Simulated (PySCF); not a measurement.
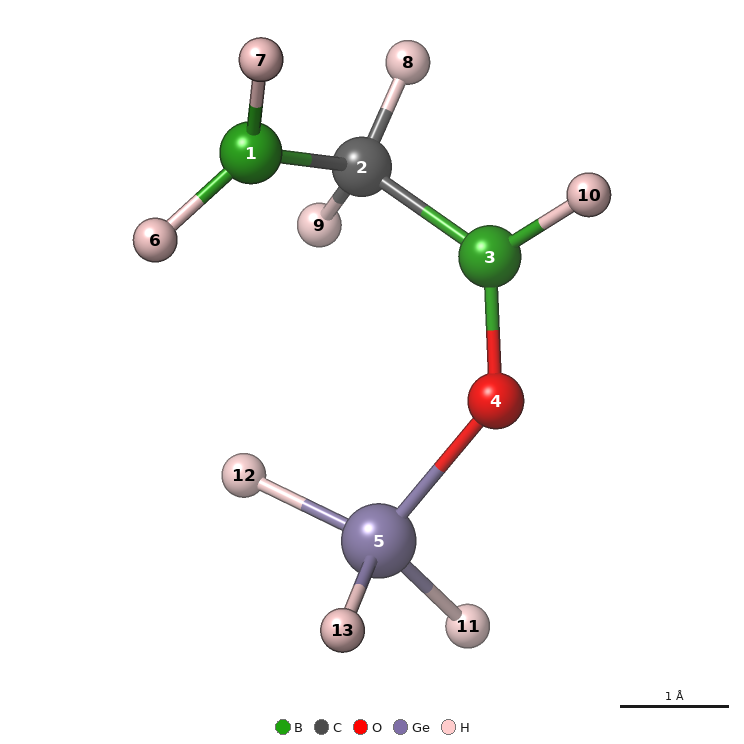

Orthographic view. Atoms fade into the background with distance from the viewer. Computed geometry: PBE0-D3(BJ)/def2-SVP optimisation. No frequency run is at hand to confirm it as a minimum.

Write a Z-matrix (Å, degrees) in the order of the atom numbers, with these reference atoms: 2 to 1; 3 to 2, 1; 4 to 3, 2, 1; 5 to 4, 3, 2; 6 to 1, 2, 3; 7 to 1, 6, 2; 8 to 2, 1, 7; 9 to 2, 8, 3; 10 to 3, 4, 5; 11 to 5, 4, 3; 12 to 5, 11, 4; 13 to 5, 11, 12.

```
B  
C    1   1.544
B    2   1.594   1   104.4
O    3   1.346   2   123.9   1    88.0
Ge   4   1.801   3   134.3   2    -1.6
H    1   1.213   2   120.6   3   -92.1
H    1   1.211   6   118.0   2  -175.9
H    2   1.101   1   112.0   7   -30.6
H    2   1.101   8   111.8   3  -119.1
H    3   1.215   4   116.2   5   177.5
H    5   1.534   4   105.3   3   120.7
H    5   1.537  11   111.9   4   119.6
H    5   1.533  11   112.0  12   126.5
```

The PBE0-D3(BJ)/def2-SVP geometry optimisation behind this (13 atoms in its input) took 68 s on one thread of Arm Neoverse V1, with a peak memory of 0.54 GiB. The host was shared with other jobs, which can slow a run.
